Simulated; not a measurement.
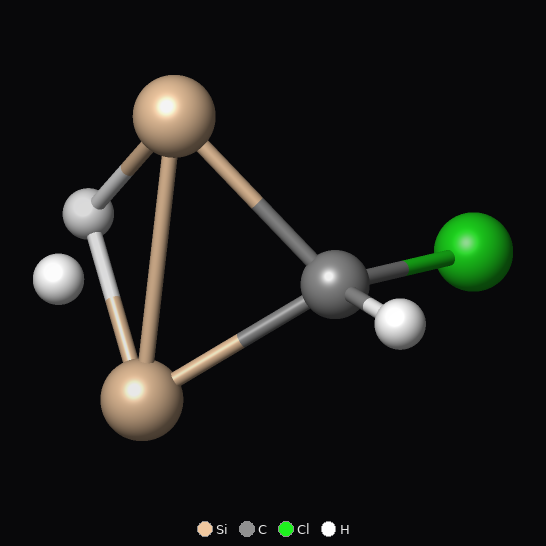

The computed structure is the end point of a PBE0-D4/def2-TZVP optimisation. No frequency run is at hand to confirm it as a minimum. Level of theory: RKS PBE-D4/def2-TZVPP.

What does the calculation give?

The species is CH₃ClSi₂.
- dispersion correction: −22.5 kJ/mol

Run time: the PBE-D4/def2-TZVPP run behind this (7 atoms in its input) took 3 s on 2 threads of Arm Neoverse V2. The host was shared, so the time is rough. The program was a development build.
